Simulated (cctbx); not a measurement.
# Structure factors of Ca₃TlN: free atoms against the crystal

Ca₃TlN (space group Pm3̄m, No. 221), with a = 4.954 Å. Static structure factors of the conventional cell, from a PBE density from GPAW (a 550 eV cutoff and 5 × 5 × 5 k-points), are set against those of free spherical atoms at the same places. The cell and the atoms were relaxed with PBE first.

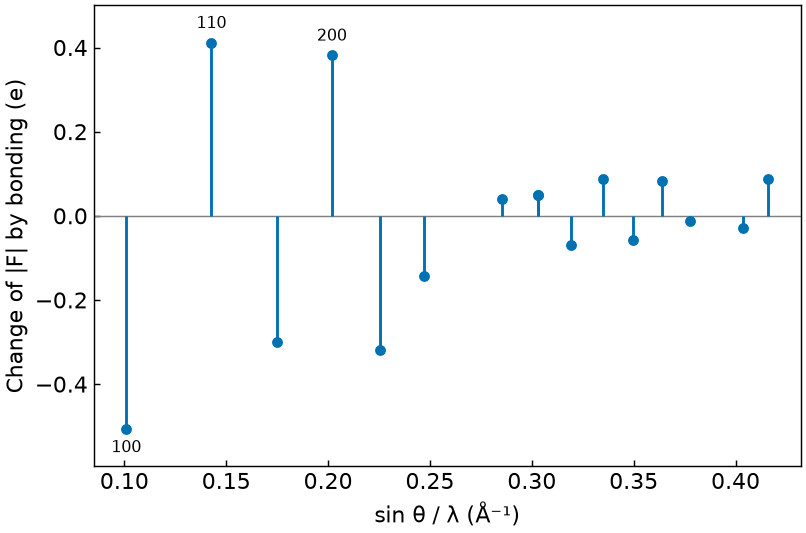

Among the reflections shown the largest change is on 100: |F| goes from 53.17 to 52.67 e, a change of −0.9 %. Past 0.29 Å⁻¹ no reflection shown changes by more than 0.09 e. The outer electrons, which bonding moves, are spread out in space, so they scatter to low angles; the compact cores rule the rest.

| reflection | d (Å) | free atoms (e) | crystal (e) | change (e) |
| --- | --- | --- | --- | --- |
| 100 | 4.954 | 53.17 | 52.67 | −0.506 |
| 110 | 3.503 | 62.98 | 63.39 | 0.412 |
| 111 | 2.860 | 110.96 | 110.66 | −0.300 |
| 200 | 2.477 | 115.92 | 116.31 | 0.382 |
| 210 | 2.216 | 48.96 | 48.64 | −0.319 |
| 211 | 2.022 | 55.81 | 55.67 | −0.142 |
| 220 | 1.752 | 101.60 | 101.64 | 0.040 |
| 221 | 1.651 | 45.88 | 45.93 | 0.049 |

The structure is taken as given: this run doesn't tell whether it is the form that the compound takes at room conditions.

Values given without a source come from calculations.

Measured cost of this study's runs, whether or not they are used above (Ca3TlN), on shared hosts:

| program | run | level | atoms | k-mesh | cutoff | hardware | wall time |
| --- | --- | --- | --- | --- | --- | --- | --- |
| GPAW | SCF and density | PBE | 5 | 5×5×5 | 550 eV | 4 MPI ranks of Arm Neoverse V1 | 15 s |
| cctbx | structure factors | – | – | – | – | 1 thread of Arm Neoverse V1 | 0.4 s |

Each time is that of one step. Some steps read the files of earlier runs, which need not all be listed here.
